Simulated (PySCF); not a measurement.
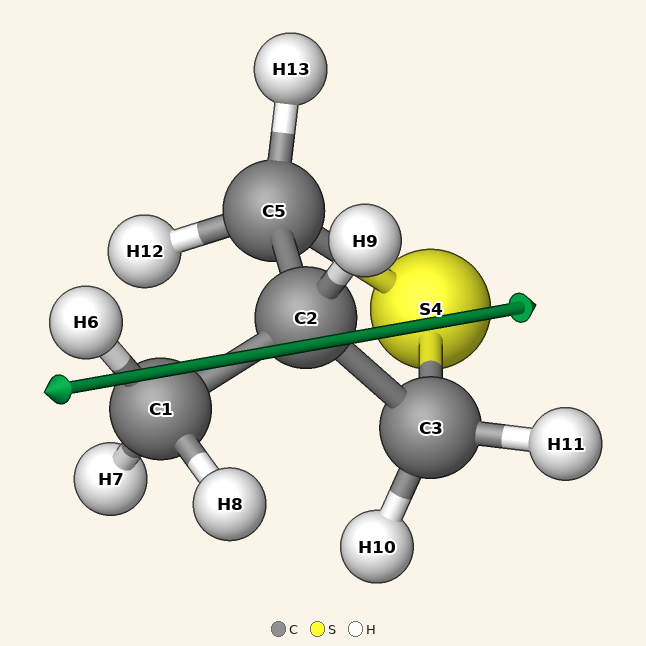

The double arrow shows the direction of the transition dipole to excited singlet state 4 (its length means nothing). Geometry: a distorted geometry made from a computed GFN2-xTB structure, not a minimum. Level of theory: TDDFT B3LYP/def2-SVPD, vertical, gas phase, core orbitals frozen in the response (PySCF 2.14.0).

How is the transition polarised?

Close to the long direction C1···S4.

Give its energy, strength and character.

5.75 eV (216 nm), oscillator strength 0.029, mainly HOMO → LUMO+3 (weight 0.97); transition dipole 1.15 D.

The TDDFT B3LYP/def2-SVPD run behind this (13 atoms in its input) took 17 s of wall time on one thread of Arm Neoverse V1, with a peak memory of 0.72 GiB. The host was shared with other jobs, which can slow a run.
